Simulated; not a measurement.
# Zr2TiN3: further runs on a relaxed guess, part 3 of 4

This session takes a relaxed cell of Zr2TiN3 and sets out to see whether it has a gap, which orbitals make up the states near it and how charge is shared, tighten the relaxation, compute its phonons and repeat the electronic structure at other levels of theory.

DFT PBE, scalar-relativistic, plane waves, PAW. Earlier steps stand in the parts before.

### Step 5. Force constants and dispersion

File input.yaml:

```yaml
crystal:
  lattice:
    - [3.1800208846, 0.0, 0.0]
    - [-1.5900104423, 2.7539788706, 0.0]
    - [0.0, 0.0, 7.7467795651]
  atoms:
    - { symbol: Zr, position: [0.6666666667, 0.3333333333, 0.825089174] }
    - { symbol: Zr, position: [0.3333333333, 0.6666666667, 0.174910826] }
    - { symbol: Ti, position: [0.0, 0.0, 0.5] }
    - { symbol: "N", position: [0.3333333333, 0.6666666667, 0.6528993694] }
    - { symbol: "N", position: [0.6666666667, 0.3333333333, 0.3471006306] }
    - { symbol: "N", position: [0.0, 0.0, 0.0] }
basis:
  ecutwfc: 420
kpoints:
  mp_grid: { grid: [12, 12, 6] }
hamiltonian:
  xc: pbe
scf:
  occupations: { method: fermi_dirac, width: 0.15 }
output:
  eigenvalues: true
phonons:
  method: dfpt
  eigenvectors: true
  qmesh: [3, 3, 1]
  temperatures: { t_max: 1000, t_step: 100 }
  qpath:
    path:
      - [[0.0, 0.0, 0.0], [0.5, 0.0, 0.0], [0.33333333, 0.33333333, 0.0], [0.0, 0.0, 0.0], [0.0, 0.0, 0.5], [0.5, 0.0, 0.5], [0.33333333, 0.33333333, 0.5], [0.0, 0.0, 0.5]]
      - [[0.5, 0.0, 0.5], [0.5, 0.0, 0.0]]
      - [[0.33333333, 0.33333333, 0.5], [0.33333333, 0.33333333, 0.0]]
    npoints: 8
```

Command:

```
$ dft run input.yaml --threads 1 --pin off --max-ram 2560MiB --backend cpu --events-out ev --progress --plain --runs-dir out
```

What it wrote:

```text
Warning: RAYON_NUM_THREADS=1 ignored (pool sized by the plan → 1); use --threads N
band count auto-derived: 33 (N_el = 51.0; filled up to band 26; 32 by the electrons, moments and atoms)
Engine: dft, x86_64-unknown-linux-gnu
Pseudopotentials: kind: paw
Pseudopotential: Zr, paw, valence charge 12, recommended cutoff 420 eV (normal), Zr.paw
Pseudopotential: Ti, paw, valence charge 12, recommended cutoff 420 eV (normal), Ti.paw
Pseudopotential: N, paw, valence charge 5, recommended cutoff 420 eV (normal), N.paw
Functional definition: PBE
  parameter kappa = 0.804
  parameter beta = 0.06672455060314922
  exchange = pbe_x(kappa = kappa, mu = beta*pi^2/3)
  correlation = pbe_c(beta = beta)
Crystal: 6 atoms, lattice volume = 67.844 Å³
Basis set: ecut = 420 eV, 1345 PW (Γ), exchange–correlation on 48×48×108 points (8 copies of the dense FFT grid, shifted against one another)
Bands: 33, of which v1, the nominal top of the filled ones, is band 26 counted from 1 (25 counted from 0)
Symmetry: 12 space group operations
k-points: 100 of 864
Non-local potential: Zr, projectors of the file, l = 0: 3, l = 1: 2, l = 2: 2, l = 3: 2
Non-local potential: Ti, projectors of the file, l = 0: 3, l = 1: 2, l = 2: 3, l = 3: 1
Non-local potential: N, projectors of the file, l = 0: 2, l = 1: 2, l = 2: 1
PAW form: soft (Blöchl's): semilocal exchange-correlation on the pseudo side does not see the compensation charge
PAW one-centre angular grid: Zr, 590 points (default); XC on 64 Gauss nodes
PAW one-centre angular grid: Ti, 590 points (default); XC on 64 Gauss nodes
PAW one-centre angular grid: N, 110 points (default); XC on 64 Gauss nodes
Initial density: superposition of atomic densities (neutral atoms: chi_scale 0, normalization atom), corrected by the library's trained network
Initial wavefunctions: pseudopotential atomic-orbital guess
Functional: x = pbe(κ = 0.804, μ = 0.2195149727645171), c = pbe(β = 0.06672455060314922)
SCF iter   1: F=—  HF=-12029.573948 eV  |F-HF|=—  |Δ(HF+E_count)|=         —  Δρ=2.08e-3  dr2=1.95e-3  ethr=1.77e-3  ⟨swp⟩=4.4  Hψ=12662  notcnv=0
preconditioner: auto → Kerker (q_TF=auto, 2.602 Å⁻¹)  [metal: Δε(μ)=0.022 eV  Ē_g=8.831 eV  σ=0.150 eV  W_gap=0.04  n_scr=24 (ndim 8)  ℏωp=23.4 eV  f_vac=0.000  D(μ)=2.20/eV (n_scr^D=22)]
SCF iter   2: F=—  HF=-12029.572970 eV  |F-HF|=—  |Δ(HF+E_count)|=   9.78e-4  Δρ=1.13e-3  dr2=7.25e-4  ethr=3.82e-6  ⟨swp⟩=2.1  Hψ=5303  notcnv=0
SCF iter   3: F=—  HF=-12029.572992 eV  |F-HF|=—  |Δ(HF+E_count)|=   2.26e-5  Δρ=2.60e-4  dr2=6.45e-5  ethr=1.42e-6  ⟨swp⟩=2.7  Hψ=5466  notcnv=0
SCF iter   4: F=—  HF=-12029.572985 eV  |F-HF|=—  |Δ(HF+E_count)|=   6.95e-6  Δρ=7.18e-5  dr2=1.33e-5  ethr=1.27e-7  ⟨swp⟩=2.6  Hψ=5168  notcnv=0
SCF iter   5: F=—  HF=-12029.572985 eV  |F-HF|=—  |Δ(HF+E_count)|=   3.07e-7  Δρ=2.78e-5  dr2=2.23e-6  ethr=2.60e-8  ⟨swp⟩=2.5  Hψ=4418  notcnv=0
SCF iter   6: F=—  HF=-12029.572984 eV  |F-HF|=—  |Δ(HF+E_count)|=   1.06e-6  Δρ=1.06e-5  dr2=1.86e-7  ethr=4.38e-9  ⟨swp⟩=1.7  Hψ=3460  notcnv=0
SCF iter   7: F=—  HF=-12029.572984 eV  |F-HF|=—  |Δ(HF+E_count)|=   1.41e-8  Δρ=2.18e-6  dr2=8.34e-9  ethr=3.66e-10  ⟨swp⟩=2.0  Hψ=4033  notcnv=0
SCF iter   8: F=—  HF=-12029.572984 eV  |F-HF|=—  |Δ(HF+E_count)|=  3.78e-10  Δρ=5.27e-7  dr2=4.13e-10  ethr=1.63e-11  ⟨swp⟩=1.5  Hψ=3457  notcnv=0
SCF iter   9: F=—  HF=-12029.572984 eV  |F-HF|=—  |Δ(HF+E_count)|=  7.28e-12  Δρ=1.18e-7  dr2=2.49e-11  ethr=1.00e-12  ⟨swp⟩=2.3  Hψ=4473  notcnv=0
SCF iter  10: F=-12029.572984 eV  HF=-12029.572984 eV  |F-HF|=1.82e-12  |Δ(HF+E_count)|=  3.64e-12  Δρ=2.44e-8  dr2=4.25e-13  ethr=1.00e-12  ⟨swp⟩=5.0  Hψ=12377  notcnv=0
SCF 1 converged in 10 iterations: F = -12029.572984 eV  dr2 = 4.25e-13
phonons: the bands overlap, so this run is a metal and interpolates without the dipole-dipole term. If the crystal is really an insulator or semiconductor, its LO-TO splitting is missing
NSCF: frozen V_eff on 100 k-points
NSCF: frozen V_eff on 242 k-points
DFPT response loops at q = (0, 0, 0) (fractional): preconditioner auto → Kerker (q_TF=auto, 2.602 Å⁻¹) (partly filled bands, converged f_vac=0.000); β = 1.00, the filter's whole step (`scf.mixing.beta` (0.50) is not read by the response loops under this deck's `scf.mixing.preconditioner`; to damp them name `kerker` or `kerker_dos`, under which they read `scf.mixing.beta`, and type it under 1.00, their step now; both keys bind the ground state too); Broyden in place of MSR1
NSCF: frozen V_eff on 936 k-points
DFPT response loops at q = (0, 0.3333333333333333, 0) (fractional): mixed as the last ones told, above
phonons.qmesh, q = [0.0000, 0.3333, 0.0000]: its response loops start from zero, take more passes and end by a threshold: the memory limit or budget leaves too little room for the subspace of the ground state's own states beside the solves, or none could be made (phonons.method)
NSCF: frozen V_eff on 888 k-points
DFPT response loops at q = (0.3333333333333333, 0.3333333333333333, 0) (fractional): mixed as the last ones told, above
phonons.qmesh, q = [0.3333, 0.3333, 0.0000]: its response loops start from zero, take more passes and end by a threshold: the memory limit or budget leaves too little room for the subspace of the ground state's own states beside the solves, or none could be made (phonons.method)
```

Wall time 66 min (1 thread of Intel Xeon at 2.70GHz, shared host).

Time ran out before the run ended; nothing from it is used below.

### Step 6. Linear response at Γ

input.yaml, as its differences from that of step 5:

```diff
@@ -25,9 +25 @@
   eigenvectors: true
-  qmesh: [3, 3, 1]
-  temperatures: { t_max: 1000, t_step: 100 }
-  qpath:
-    path:
-      - [[0.0, 0.0, 0.0], [0.5, 0.0, 0.0], [0.33333333, 0.33333333, 0.0], [0.0, 0.0, 0.0], [0.0, 0.0, 0.5], [0.5, 0.0, 0.5], [0.33333333, 0.33333333, 0.5], [0.0, 0.0, 0.5]]
-      - [[0.5, 0.0, 0.5], [0.5, 0.0, 0.0]]
-      - [[0.33333333, 0.33333333, 0.5], [0.33333333, 0.33333333, 0.0]]
-    npoints: 8
```

Command:

```
$ dft run input.yaml --threads 1 --pin off --max-ram 2560MiB --backend cpu --events-out ev --progress --plain --runs-dir out
```

What it wrote, cut to the lines that bear on the results:

```text
Warning: RAYON_NUM_THREADS=1 ignored (pool sized by the plan → 1); use --threads N
band count auto-derived: 33 (N_el = 51.0; filled up to band 26; 32 by the electrons, moments and atoms)
[...]
[... 3 set-up lines as earlier in the session ...]
[...]
  ASR residual: 8.391e-4 → 0.000e0 eV/Å²; symmetrization residual: 1.857e-5 eV/Å²
  ASR residual per site (eV/Å²): 2.79e-4 2.79e-4 8.39e-4 5.27e-5 5.27e-5 6.16e-5
  Γ frequencies (cm⁻¹): 0.00 0.00 0.00 145.22 145.22 170.40 170.40 233.77 273.43 450.88 473.11 473.11 490.15 490.15 499.72 502.15 502.15 525.08
  non-analytic LO–TO correction: not included (Born effective charges unavailable; polar crystals: no LO–TO splitting at Γ)
```

Wall time 13 min (1 thread of Intel Xeon at 2.70GHz, shared host); peak memory 1.9 GiB.

Optical levels at the zone centre, without the three acoustic modes (i: imaginary):

```tsv
cm⁻¹	modes
145	2
170	2
234	1
273	1
451	1
473	2
490	2
500	1
502	2
525	1
```

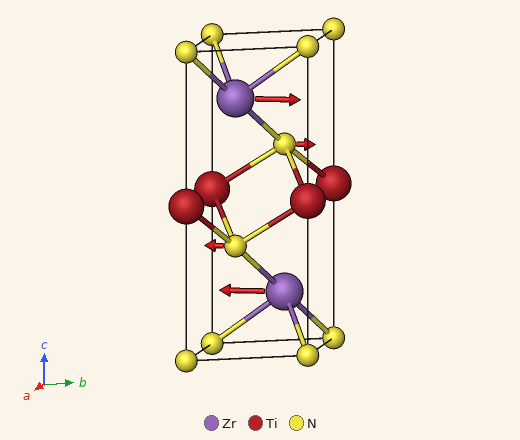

Displacements in the lowest optical mode (145 cm⁻¹), as red arrows in proportion to each atom's move. It is one member of a degenerate level, so its direction within the level is arbitrary.

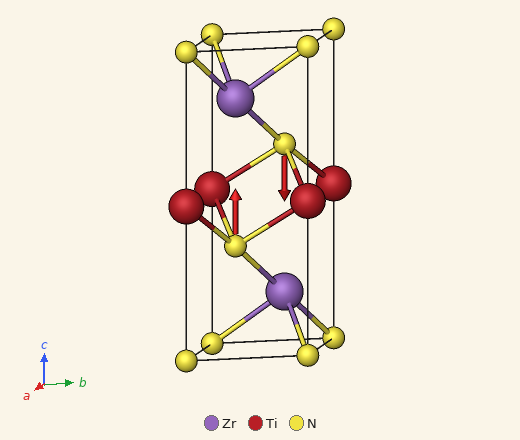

Displacements in the highest mode (525 cm⁻¹), as red arrows in proportion to each atom's move.

(Continued in part 4 of 4.)
